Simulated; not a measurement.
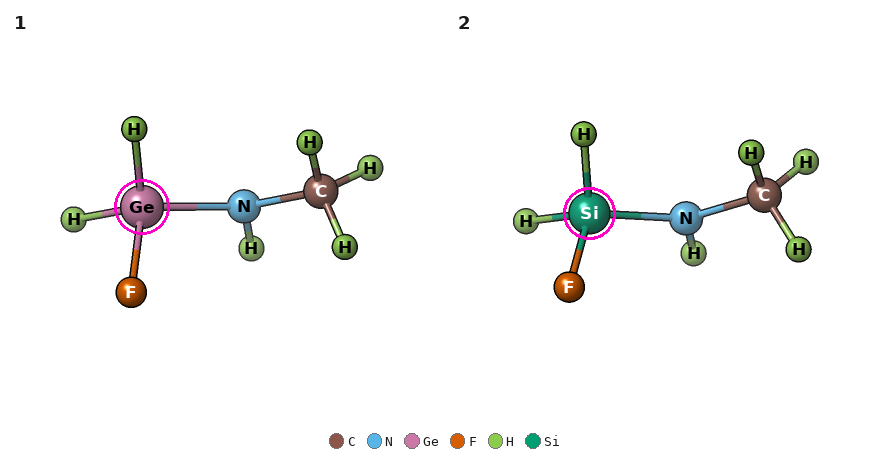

2 molecules with one skeleton, seen from the same side and at one scale; the atom that differs is circled. Each species is neutral and a spin singlet. Computed geometries: PBE0-D4/def2-TZVP optimisations, one conformation each. Properties computed with an electronic-structure code.

One atom differs, called X below: Ge in panel 1, Si in panel 2. Their formulas are CH6FGeN (`C[NH][GeH2][F]`), CH6FNSi (`CN[SiH2]F`).

> In which is the length of X–F larger (PBE0-D4/def2-TZVP)?

In panel 1 (X = Ge).

> In which is the length of X–N larger (PBE0-D4/def2-TZVP)?

In panel 1 (X = Ge).

Give the values. With PBE0-D4/def2-TZVP: length of X–F (Å), mean length of X–H (Å), length of X–N (Å), angle N–X–F (°), harmonic zero-point energy (kJ/mol). With revPBE-D4/def2-TZVPP: HOMO energy (Kohn–Sham orbital) (eV), HOMO–LUMO gap (eV). With B3LYP-D4/def2-TZVPP: dipole moment (D).

```json
{"quantity": "length of X–F (Å)", "1 (Ge)": "1.754", "2 (Si)": "1.606", "2 − 1": "−0.148"}
{"quantity": "mean length of X–H (Å)", "1 (Ge)": "1.531", "2 (Si)": "1.480", "2 − 1": "−0.051"}
{"quantity": "length of X–N (Å)", "1 (Ge)": "1.806", "2 (Si)": "1.693", "2 − 1": "−0.113"}
{"quantity": "angle N–X–F (°)", "1 (Ge)": "111.6", "2 (Si)": "114.8", "2 − 1": "+3.2"}
{"quantity": "HOMO energy (Kohn–Sham orbital) (eV)", "1 (Ge)": "−5.73", "2 (Si)": "−5.91", "2 − 1": "−0.18"}
{"quantity": "HOMO–LUMO gap (eV)", "1 (Ge)": "5.67", "2 (Si)": "5.87", "2 − 1": "+0.20"}
{"quantity": "dipole moment (D)", "1 (Ge)": "2.09", "2 (Si)": "2.13", "2 − 1": "+0.04"}
{"quantity": "harmonic zero-point energy (kJ/mol)", "1 (Ge)": "190.9", "2 (Si)": "196.9", "2 − 1": "+6.0"}
```

Wall times with 10 atoms in the input: revPBE-D4/def2-TZVPP single point (2 runs), 1.6 to 2.6 s each; B3LYP-D4/def2-TZVPP single point (2 runs), 3.5 to 7 s each; PBE0-D4/def2-TZVP relaxation (2 runs), 20 to 42 s each; PBE0-D4/def2-TZVP vibrational analysis (2 runs), 1.9 to 3.2 min each. They ran on 2 to 4 threads of AMD EPYC 7R13 or Arm Neoverse V1. The times give a sense of scale, and aren't a controlled comparison. The hosts were shared, and the program was a development build.
